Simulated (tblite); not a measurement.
**Run report: C6H7OSi, geometry relaxation (part 1 of 2)**

C6H7OSi, multiplicity 2, computed with GFN2-xTB geometry optimisation, gas phase (tblite 0.8.0).

It belongs to a series of runs on one base structure; here: H removed from Si.

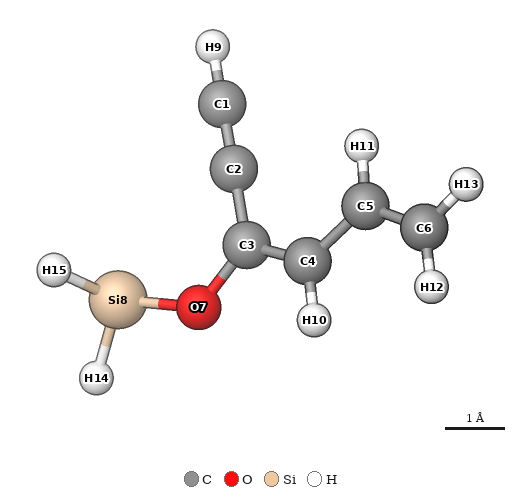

**Figure 1.** The starting structure (ball-and-stick view, seen at a tilt; atoms are numbered from 1 in the order of the input). Bond lengths as drawn: C–C 1.21 to 1.46 Å, C–H 1.07 to 1.09 Å, C–O 1.39 Å, H–Si 1.48 to 1.49 Å and O–Si 1.67 Å.

## Input file
```
{"job": {"kind": "relax", "xc": "GFN2-xTB", "basis": "xTB"}, "charge": 0, "multiplicity": 2}
C      0.685000    -1.294800     2.342900
C      0.621500    -0.697200     1.288800
C      0.570400    -0.001700     0.055700
C     -0.617200     0.272300    -0.551500
C     -1.939200    -0.084800    -0.056700
C     -3.061900     0.222000    -0.735100
O      1.712700     0.436700    -0.610300
Si     3.258700     0.290600    -0.003700
H      0.719200    -1.816300     3.273200
H     -0.586100     0.798800    -1.486900
H     -2.026700    -0.617000     0.878600
H     -3.044000     0.749700    -1.677700
H     -4.033300    -0.055700    -0.326000
H      4.233300     0.441500    -1.118300
H      3.503300     1.363900     0.993000
```

The first line tells a small driver script what to run in tblite; the rest is the geometry in Å.

Hardware: 1 CPU thread, shared host.

Launched with:
```bash
OMP_NUM_THREADS=1 python <driver script> task.json out
```

## What the program printed
```
step      E/eV     max force
  0    -600.60327    1.482
  1    -600.66415    1.804
  2    -600.68990    2.493
  3    -600.73608    0.513
  4    -600.74815    0.365
  5    -600.75704    0.342
  6    -600.77206    0.350
  7    -600.78382    0.339
  8    -600.79734    0.361
  9    -600.80641    0.317
 10    -600.81146    0.187
 11    -600.81418    0.154
 12    -600.81652    0.162
 13    -600.81864    0.140
 14    -600.82029    0.104
 15    -600.82158    0.089
 16    -600.82256    0.070
 17    -600.82317    0.069
 18    -600.82358    0.058
 19    -600.82399    0.061
 20    -600.82455    0.063
 21    -600.82530    0.082
 22    -600.82625    0.094
 23    -600.82729    0.083
 24    -600.82835    0.085
 25    -600.82944    0.086
 26    -600.83058    0.096
 27    -600.83188    0.134
 28    -600.83348    0.139
 29    -600.83533    0.112
 30    -600.83722    0.115
 31    -600.83899    0.115
 32    -600.84081    0.136
 33    -600.84294    0.142
 34    -600.84541    0.138
 35    -600.84811    0.204
 36    -600.84782    0.341
 37    -600.85417    0.203
 38    -600.85783    0.135
 39    -600.86524    0.114
 40    -600.86714    0.187
 41    -600.87018    0.163
 42    -600.87416    0.106
 43    -600.87632    0.112
 44    -600.87698    0.103
 45    -600.87801    0.095
 46    -600.87872    0.071
 47    -600.88018    0.060
 48    -600.88131    0.073
 49    -600.88179    0.059
 50    -600.88211    0.057
 51    -600.88251    0.044
 52    -600.88335    0.045
 53    -600.88399    0.048
 54    -600.88452    0.061
 55    -600.88504    0.082
 56    -600.88555    0.068
 57    -600.88648    0.055
 58    -600.88779    0.052
 59    -600.88840    0.058
 60    -600.88930    0.061
 61    -600.89015    0.062
 62    -600.89107    0.057
 63    -600.89222    0.052
 64    -600.89287    0.050
 65    -600.89315    0.101
 66    -600.89356    0.055
 67    -600.89396    0.044
 68    -600.89486    0.038
 69    -600.89524    0.055
 70    -600.89562    0.056
 71    -600.89592    0.042
 72    -600.89631    0.057
 73    -600.89666    0.053
 74    -600.89696    0.052
 75    -600.89727    0.051
 76    -600.89767    0.039
 77    -600.89811    0.040
 78    -600.89842    0.034
 79    -600.89862    0.032
 80    -600.89882    0.035
 81    -600.89906    0.030
 82    -600.89929    0.028
 83    -600.89942    0.027
 84    -600.89951    0.019
 85    -600.89960    0.019
 86    -600.89967    0.017
 87    -600.89972    0.017
 88    -600.89976    0.019
 89    -600.89979    0.017
 90    -600.89984    0.013
 91    -600.89987    0.011
 92    -600.89989    0.008
```

## Trajectory as extended XYZ (Å, eV, eV/Å), 15 of the 93 frames kept, from step=0 to step=92
```
15
Properties=species:S:1:pos:R:3:forces:R:3 step=0 energy=-600.60327
C     0.6850   -1.2948    2.3429    0.0040   0.2890  -0.4760
C     0.6215   -0.6972    1.2888    0.4090  -0.3220   0.7040
C     0.5704   -0.0017    0.0557   -0.1990   0.4520  -0.9170
C    -0.6172    0.2723   -0.5515   -0.2990  -0.4100   0.6640
C    -1.9392   -0.0848   -0.0567   -0.0170   0.4020  -0.7650
C    -3.0619    0.2220   -0.7351    0.2800  -0.2690   0.5930
O     1.7127    0.4367   -0.6103   -0.0390  -0.7730   1.2640
Si    3.2587    0.2906   -0.0037    0.2070   0.7300  -0.2980
H     0.7192   -1.8163    3.2732   -0.0480   0.3120  -0.5870
H    -0.5861    0.7988   -1.4869    0.0280   0.1180  -0.1880
H    -2.0267   -0.6170    0.8786    0.2150   0.0120   0.0340
H    -3.0440    0.7497   -1.6777   -0.0150  -0.0860   0.1530
H    -4.0333   -0.0557   -0.3260    0.3450   0.1540  -0.2890
H     4.2333    0.4415   -1.1183   -0.6590  -0.1850   0.2690
H     3.5033    1.3639    0.9930   -0.2110  -0.4260  -0.1610
15
Properties=species:S:1:pos:R:3:forces:R:3 step=7 energy=-600.78382
C     0.6926   -1.2772    2.3203    0.0100   0.0030   0.0130
C     0.6306   -0.6784    1.2828   -0.2450  -0.0700   0.1170
C     0.5503   -0.0097    0.0510    0.2020   0.1280  -0.1690
C    -0.6203    0.2708   -0.5617   -0.1120   0.0670  -0.1270
C    -1.9207   -0.0794   -0.0686   -0.1800   0.0270  -0.0480
C    -3.0500    0.2198   -0.7205    0.0930  -0.0260   0.0280
O     1.7271    0.3578   -0.5112    0.1080   0.0750  -0.2380
Si    3.2742    0.3405    0.0092    0.1460  -0.0160   0.0220
H     0.7214   -1.7922    3.2244    0.0610  -0.1600   0.2930
H    -0.5861    0.8065   -1.5008    0.0550  -0.0250  -0.0140
H    -1.9707   -0.6089    0.8758    0.0810   0.0320  -0.0520
H    -3.0395    0.7437   -1.6645    0.0360  -0.0270   0.0640
H    -4.0222   -0.0501   -0.3421    0.0790   0.0000   0.0210
H     4.1353    0.4160   -1.1631   -0.3100   0.0040   0.0250
H     3.4735    1.3488    1.0348   -0.0250  -0.0110   0.0650
15
Properties=species:S:1:pos:R:3:forces:R:3 step=13 energy=-600.81864
C     0.6973   -1.2742    2.3264   -0.0090  -0.0200   0.0470
C     0.5853   -0.6769    1.2892    0.0610   0.0070  -0.0060
C     0.5578   -0.0045    0.0441   -0.0340   0.0030  -0.0270
C    -0.6062    0.2826   -0.5843   -0.0310  -0.0080   0.0070
C    -1.9027   -0.0709   -0.0781    0.0020   0.0110  -0.0130
C    -3.0382    0.2171   -0.7162    0.0130   0.0150  -0.0140
O     1.7452    0.3332   -0.5126   -0.1120  -0.0160   0.0440
Si    3.2818    0.3469    0.0387   -0.0640  -0.1250   0.0020
H     0.7377   -1.7975    3.2362    0.0080   0.0300  -0.0280
H    -0.5731    0.8085   -1.5274    0.0710  -0.0110  -0.0250
H    -1.9250   -0.5993    0.8656    0.0110  -0.0020   0.0130
H    -3.0277    0.7420   -1.6564   -0.0140   0.0190  -0.0390
H    -4.0080   -0.0533   -0.3347    0.0670  -0.0160   0.0400
H     4.0171    0.4129   -1.2023    0.0110   0.0700  -0.0600
H     3.4541    1.3415    1.0778    0.0200   0.0420   0.0610
15
Properties=species:S:1:pos:R:3:forces:R:3 step=20 energy=-600.82455
C     0.6946   -1.2727    2.3321    0.0090  -0.0090   0.0300
C     0.5870   -0.6774    1.2933   -0.0170  -0.0010   0.0060
C     0.5510   -0.0079    0.0467    0.0340   0.0000   0.0120
C    -0.6057    0.2816   -0.5908    0.0510  -0.0120   0.0130
C    -1.9011   -0.0659   -0.0853    0.0490   0.0110  -0.0270
C    -3.0361    0.2224   -0.7217   -0.0020  -0.0190   0.0240
O     1.7361    0.3311   -0.5076   -0.0230  -0.0230   0.0200
Si    3.2730    0.3265    0.0430   -0.0220  -0.0170  -0.0320
H     0.7463   -1.7931    3.2427    0.0010   0.0260  -0.0220
H    -0.5460    0.8005   -1.5367   -0.0180  -0.0070  -0.0110
H    -1.9156   -0.5925    0.8608   -0.0280   0.0150  -0.0180
H    -3.0340    0.7452   -1.6641   -0.0260  -0.0110   0.0140
H    -3.9924   -0.0587   -0.3196   -0.0480   0.0200  -0.0210
H     3.9853    0.4447   -1.2096    0.0300   0.0400  -0.0380
H     3.4531    1.3242    1.0828    0.0100  -0.0130   0.0510
15
Properties=species:S:1:pos:R:3:forces:R:3 step=26 energy=-600.83058
C     0.7003   -1.2663    2.3491    0.0050   0.0220  -0.0070
C     0.5788   -0.6754    1.3092   -0.0020   0.0000  -0.0070
C     0.5518   -0.0178    0.0563   -0.0160  -0.0130  -0.0050
C    -0.5955    0.2684   -0.6018   -0.0300   0.0210  -0.0010
C    -1.8989   -0.0595   -0.1049   -0.0340  -0.0090   0.0450
C    -3.0448    0.2245   -0.7248   -0.0050   0.0200  -0.0440
O     1.7386    0.3144   -0.4933    0.0290  -0.0200  -0.0280
Si    3.2852    0.3078    0.0211    0.0050   0.0920   0.0010
H     0.7597   -1.7776    3.2630   -0.0060   0.0010   0.0180
H    -0.5138    0.7779   -1.5509   -0.0430  -0.0080  -0.0270
H    -1.9193   -0.5721    0.8468    0.0020  -0.0460   0.0570
H    -3.0710    0.7407   -1.6682    0.0570   0.0260  -0.0730
H    -4.0016   -0.0479   -0.3148    0.0310  -0.0130   0.0520
H     3.9690    0.5361   -1.2369   -0.0160   0.0150   0.0280
H     3.4572    1.2547    1.1158    0.0250  -0.0890  -0.0080
15
Properties=species:S:1:pos:R:3:forces:R:3 step=33 energy=-600.84294
C     0.7118   -1.2343    2.3816   -0.0150   0.0230  -0.0330
C     0.5630   -0.6690    1.3307    0.0560   0.0150  -0.0180
C     0.5477   -0.0438    0.0623   -0.0530   0.0140  -0.0310
C    -0.5927    0.2427   -0.6132   -0.0690  -0.0130  -0.0600
C    -1.9042   -0.0490   -0.1216   -0.0230  -0.0640   0.0480
C    -3.0513    0.2385   -0.7436    0.0580  -0.0200   0.0380
O     1.7398    0.2650   -0.4901    0.0090   0.0610  -0.0590
Si    3.2955    0.3194   -0.0398    0.0390  -0.0750   0.0520
H     0.7795   -1.7311    3.3020   -0.0130  -0.0040   0.0480
H    -0.5014    0.7156   -1.5804    0.0010   0.0230  -0.0100
H    -1.9363   -0.5511    0.8374   -0.0030   0.0110   0.0380
H    -3.0872    0.7321   -1.7036    0.0300  -0.0510   0.1120
H    -3.9921   -0.0233   -0.2864    0.0110   0.0630  -0.1270
H     3.9258    0.7480   -1.2698   -0.0380   0.0440   0.0120
H     3.4976    1.0481    1.2005    0.0080  -0.0270  -0.0100
15
Properties=species:S:1:pos:R:3:forces:R:3 step=39 energy=-600.86524
C     0.7066   -1.1909    2.3910    0.0270   0.0030  -0.0170
C     0.5889   -0.6525    1.3221   -0.0200  -0.0270  -0.0130
C     0.5509   -0.0565    0.0391   -0.0020   0.0230   0.0490
C    -0.6050    0.1965   -0.6242    0.0120   0.0420   0.0650
C    -1.9093   -0.0769   -0.0986    0.0090   0.0390  -0.0300
C    -3.0380    0.2407   -0.7376   -0.0290  -0.0620  -0.0260
O     1.7338    0.2721   -0.5238    0.0080   0.0370   0.0320
Si    3.2944    0.2988   -0.0832    0.0530   0.0140  -0.0300
H     0.7769   -1.6678    3.3237   -0.0200   0.0360  -0.0110
H    -0.5337    0.6701   -1.5949   -0.0230  -0.0580   0.0330
H    -1.9563   -0.5458    0.8778    0.0590   0.0080  -0.0660
H    -3.0302    0.7108   -1.7074    0.0270  -0.0010   0.0170
H    -4.0052    0.0248   -0.3196   -0.0090   0.0180   0.0170
H     3.8718    0.9474   -1.2445   -0.0330  -0.0080   0.0540
H     3.5502    0.8371    1.2460   -0.0590  -0.0630  -0.0740
15
Properties=species:S:1:pos:R:3:forces:R:3 step=46 energy=-600.87872
C     0.7141   -1.1497    2.4134    0.0250   0.0010   0.0140
C     0.6051   -0.6487    1.3260   -0.0440   0.0500   0.0260
C     0.5555   -0.0635    0.0399   -0.0010  -0.0040   0.0080
C    -0.6064    0.1662   -0.6234    0.0230  -0.0280  -0.0150
C    -1.9135   -0.0828   -0.0982    0.0320  -0.0110  -0.0030
C    -3.0351    0.2333   -0.7506    0.0120   0.0440   0.0260
O     1.7278    0.2846   -0.5309   -0.0210  -0.0170   0.0080
Si    3.3041    0.2873   -0.1614   -0.0200   0.0550  -0.0290
H     0.7783   -1.5903    3.3639   -0.0090   0.0010  -0.0150
H    -0.5360    0.5928   -1.6135   -0.0040   0.0550  -0.0070
H    -1.9657   -0.5301    0.8855    0.0300  -0.0130   0.0150
H    -3.0018    0.6923   -1.7245   -0.0330  -0.0180  -0.0160
H    -4.0084    0.0700   -0.3227    0.0030  -0.0340  -0.0250
H     3.7939    1.1977   -1.1795    0.0000  -0.0440   0.0560
H     3.5839    0.5489    1.2418    0.0050  -0.0370  -0.0420
```

Time and hardware: the GFN2-xTB geometry optimisation behind this (15 atoms in its input) needed 0.64 s on one thread of Arm Neoverse V1, with a peak memory of 0.18 GiB. The machine was shared with other jobs.
